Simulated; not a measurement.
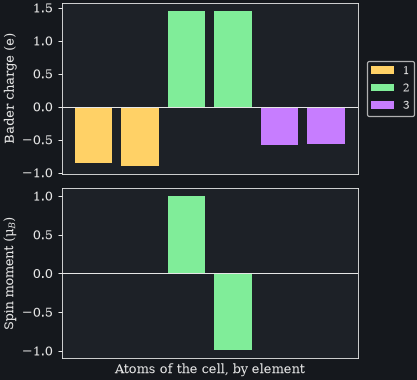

Bader charges of the atoms (positive: electrons lost), with their spin moments below.

The material is CeAgGe, space group P1 (No. 1), 6 atoms in the cell.

Computed with an electronic-structure code: DFT with r2SCAN, PAW plane waves, spin-polarised, 5×5×3 k mesh, Methfessel-Paxton smearing of 0.047 eV.

> Which number is which element?

1 is Ge; 2 is Ce; 3 is Ag. The Bader charges are Ce +1.45 e, Ag −0.57 e and Ge −0.88 e.

This magnetic state lies 4 meV an atom above the lowest one found. The cell is at 10 GPa in this functional.

Timing: the run behind this (6 atoms in its input) took 3 min on one thread (processor not recorded). The program was a development build.
